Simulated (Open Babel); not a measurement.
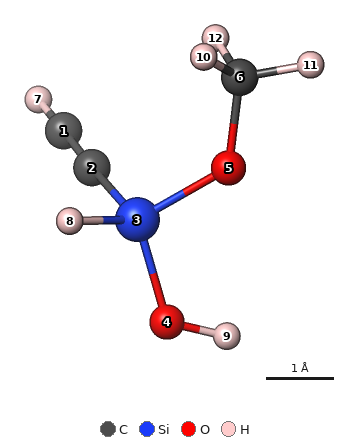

Figure 1. The structure as given in the input (ball-and-stick view, seen at a tilt; atoms are numbered from 1 in the order of the input).

# C3H6O2Si: descriptors calculation

System: C3H6O2Si, SMILES C#C[SiH](O)OC.
Method: molecular mechanics, charge models and file handling by Open Babel (Open Babel 3.2.1).

The geometry comes from this level: GFN2-xTB.

**Input (input.sdf)**
```

     RDKit          3D

 12 11  0  0  0  0  0  0  0  0999 V2000
   -1.1572    2.1730    1.1585 C   0  0  0  0  0  0  0  0  0  0  0  0
   -1.0765    1.1499    0.5327 C   0  0  0  0  0  0  0  0  0  0  0  0
   -0.8784   -0.4532   -0.3922 Si  0  0  1  0  0  4  0  0  0  0  0  0
   -1.5541   -0.4165   -1.8617 O   0  0  0  0  0  0  0  0  0  0  0  0
    0.7072   -0.7170   -0.6641 O   0  0  0  0  0  0  0  0  0  0  0  0
    1.7357   -0.7665    0.2732 C   0  0  0  0  0  0  0  0  0  0  0  0
   -1.2438    3.0724    1.6980 H   0  0  0  0  0  0  0  0  0  0  0  0
   -1.5433   -1.5312    0.3280 H   0  0  0  0  0  0  0  0  0  0  0  0
   -1.0361   -0.1673   -2.6230 H   0  0  0  0  0  0  0  0  0  0  0  0
    1.6264   -1.6387    0.9220 H   0  0  0  0  0  0  0  0  0  0  0  0
    2.6808   -0.8369   -0.2667 H   0  0  0  0  0  0  0  0  0  0  0  0
    1.7395    0.1319    0.8954 H   0  0  0  0  0  0  0  0  0  0  0  0
  2  1  3  0
  3  2  1  0
  4  3  1  0
  5  3  1  0
  6  5  1  0
  7  1  1  0
  3  8  1  1
  9  4  1  0
 10  6  1  0
 11  6  1  0
 12  6  1  0
M  END
$$$$
```

Launched with:
```bash
obprop input.sdf
```

**The program's output**
```
name             input.sdf 1
formula          C3H6O2Si
mol_weight       102.164
exact_mass       102.014
canonical_SMILES CO[Si@@H](C#C)O

InChI            InChI=1S/C3H6O2Si/c1-3-6(4)5-2/h1,4,6H,2H3/t6-/m0/s1

num_atoms        12
num_bonds        11
num_residues     0
num_rotors       1
sequence         -
num_rings        0
logP             -0.982
PSA              29.46
MR               25.1498
$$$$
```

**Results in brief**

| quantity | value |
| --- | --- |
| outcome | converged |
| hardware | 1 thread of Intel Xeon (Sapphire Rapids), 192 GiB of memory available, shared host |
| peak memory | 0.069 GiB |

Time and hardware: the Open Babel run behind this (12 atoms in its input) needed 0.04 s on one thread of Intel Xeon Platinum 8488C (Sapphire Rapids). The machine was shared with other jobs, which can slow a run.
